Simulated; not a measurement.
# The crystal structure of MgI₂

MgI₂ in the orthorhombic space group Cmce, with a = 7.664 Å, b = 8.198 Å and c = 6.944 Å. This is the relaxed structure, by PBEsol.

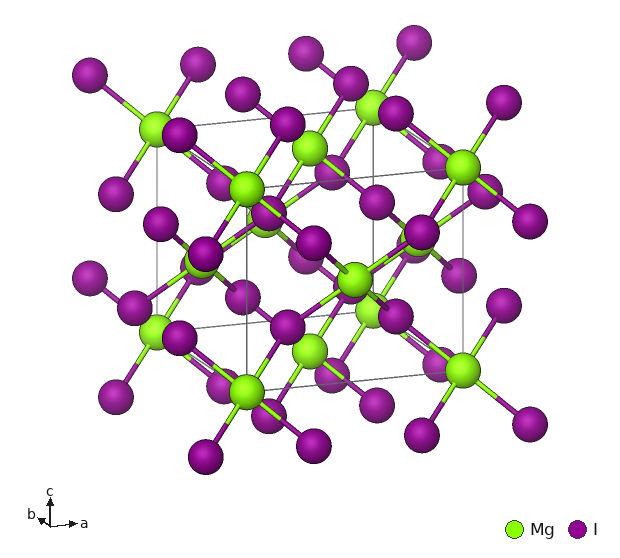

The frame is the conventional cell. Atoms beyond the cell are drawn where they complete the neighbours of those inside.

**How many I atoms surround each Mg, and how are they arranged?** Four I, in a flat square, 2.85 Å away.

**And seen from I: to which atoms is it bound?** To two Mg.

**Which formula do these two numbers give?** Each Mg has 4 bonds to I and each I has 2 to Mg, so there are 4/2 = 2 I for each Mg: MgI₂.

The structure was constructed for the calculation and doesn't come from an experiment.

Cost of the run (cell relaxation, PBEsol, MgI2, 6 atoms, k-mesh 6×6×4, cutoff 420 eV): 16 s of wall time on 4 threads of Intel Xeon Platinum 8488C (Sapphire Rapids), shared host.
